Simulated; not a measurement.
# Spin waves in a free-standing Cr layer

A single flat layer of Cr atoms on a square lattice, 2.87 Å apart. Magnons computed with PBE, from exchange couplings between the atomic moments.

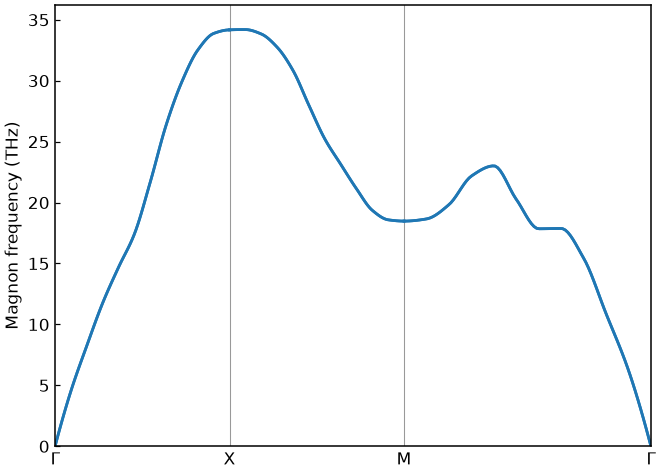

The order computed is antiferromagnetic, with moments of 3.92 μB on Cr. It is the lowest of the few orders that were tried for this material, which needn't be the order found in nature. Two branches, one for each magnetic atom of the cell and coinciding, reach up to 34.19 THz, at X. From Γ towards X the energy starts out roughly in proportion to the wavevector, as it should in an antiferromagnet. Spin–orbit coupling, which would open a small gap at Γ, is left out.

This is a model lattice, made to study magnetism, not a known crystal.

The run (SCF, exchange couplings and bands, from a saved state, PBE, spin-polarised, Cr, 2 atoms, k-mesh 6×12×1, cutoff 420 eV) took 47 s on 4 threads of Arm Neoverse V1, shared host. The earlier runs whose files it reads are not counted.
